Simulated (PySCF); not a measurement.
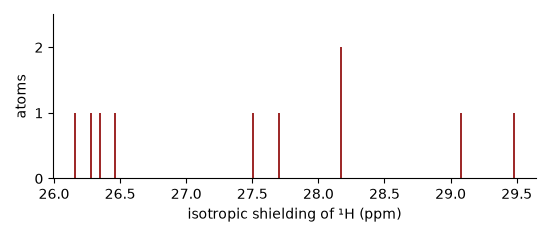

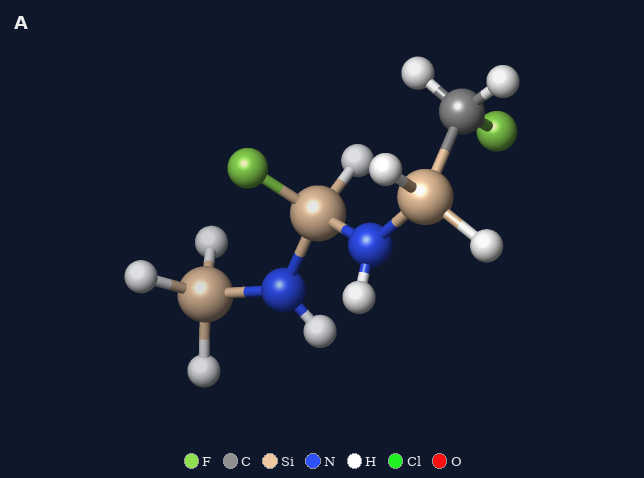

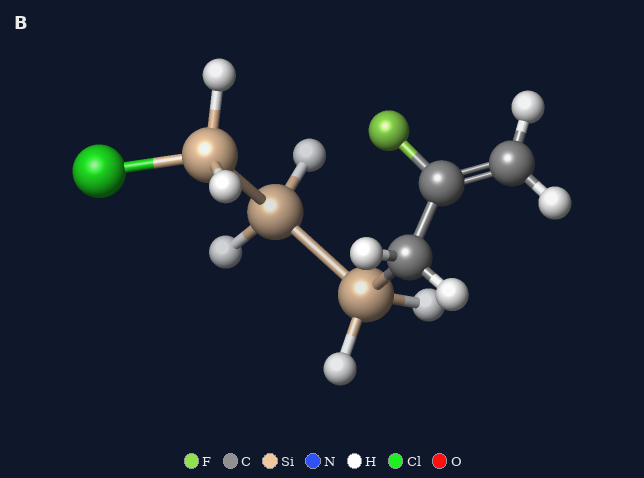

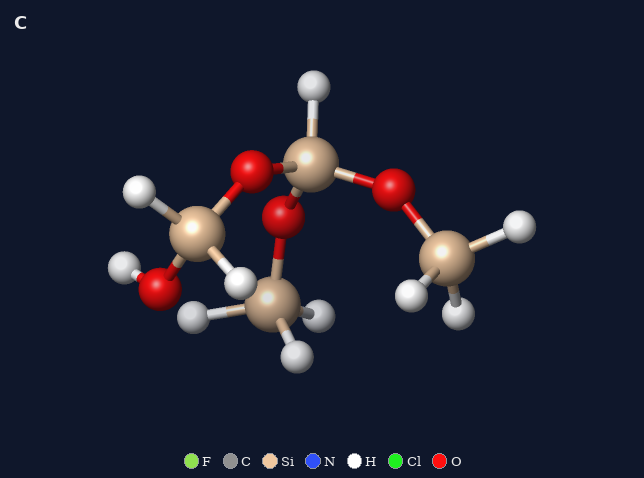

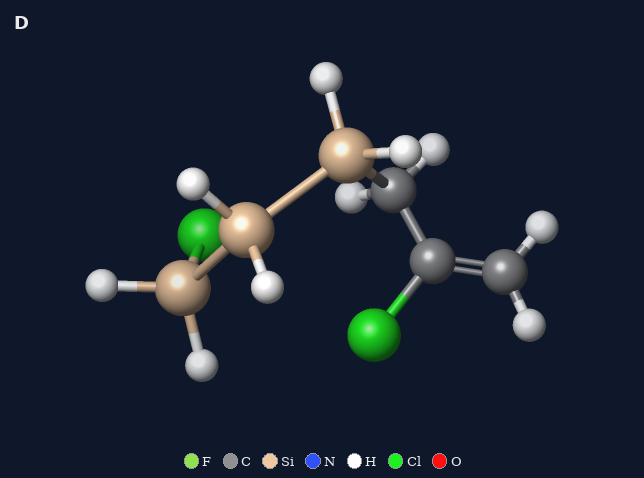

The sticks are computed shieldings of one of the molecules, for one fixed geometry (GFN2-xTB) with near-equal lines merged to their mean. Low shielding means a high chemical shift. Method: GIAO PBE0/pcSseg-1 NMR shielding, non-relativistic, gas phase (PySCF 2.14.0).

Which molecule gives this pattern?

D, `C=C(Cl)C[SiH2][SiH2][SiH2]Cl`. Its 10 H atoms give lines at 26.16, 26.28, 26.35, 26.46, 27.51, 27.70, 28.17 (2 atoms), 29.08, 29.48 ppm.

The geometry is semi-empirical. Around Si such bond lengths and angles can be off by a tenth of an ångström or more and by several degrees, and values that hang on the shape move with them.

Run times: 4 timed runs behind this (PBE0/pcSseg-1 NMR shielding; inputs of 18 atoms) took 67 s to 1.7 min of wall time each, on one thread of Arm Neoverse N1. The hosts were shared with other jobs, which can slow a run.
